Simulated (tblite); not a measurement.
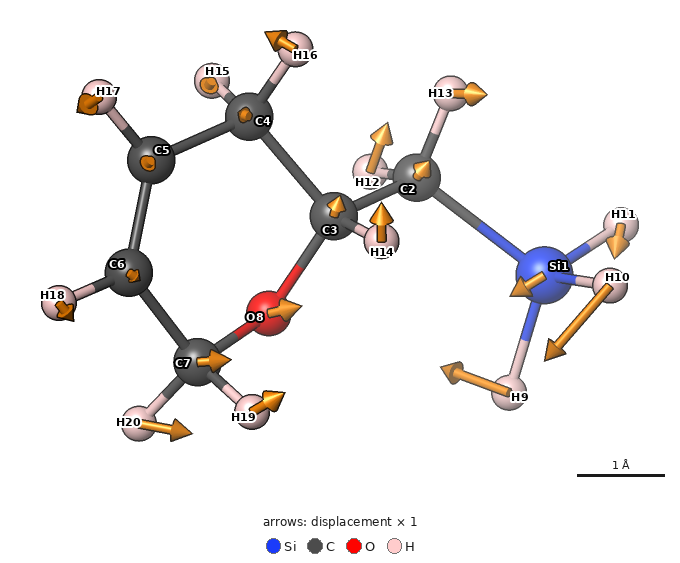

This is a relaxation of C6H12OSi. The starting structure is drawn; orange arrows show the displacements, at their true length. The two geometries are superimposed by the best rigid fit.

The picture is a ball-and-stick view, seen at a tilt.

These are results of GFN2-xTB geometry optimisation, gas phase in tblite, not measurements. 

**What happened in the run?**

The largest move after the best rigid fit is that of H10, 1.18 Å. Largest moves by element: H 1.18 Å, Si 0.49 Å, O 0.44 Å, C 0.42 Å. Among the contacts that change: Si1–O8 3.346 → 2.652 Å, C7–O8 1.435 → 1.406 Å, Si1–H10 1.487 → 1.463 Å, C3–C4 1.555 → 1.531 Å. Among the angles between lasting bonds that change: Si1–C2–C3 115.1° → 106.9°, Si1–C2–H13 106.8° → 112.8°, C2–C3–C4 110.2° → 114.9°. Among other motions, torsion angles change about C2–C3 by about 35°. After 124 geometry steps the energy has fallen by 3.73 kcal/mol. Cost: 0.79 s on 1 thread of Arm Neoverse V2, with other jobs on the host.
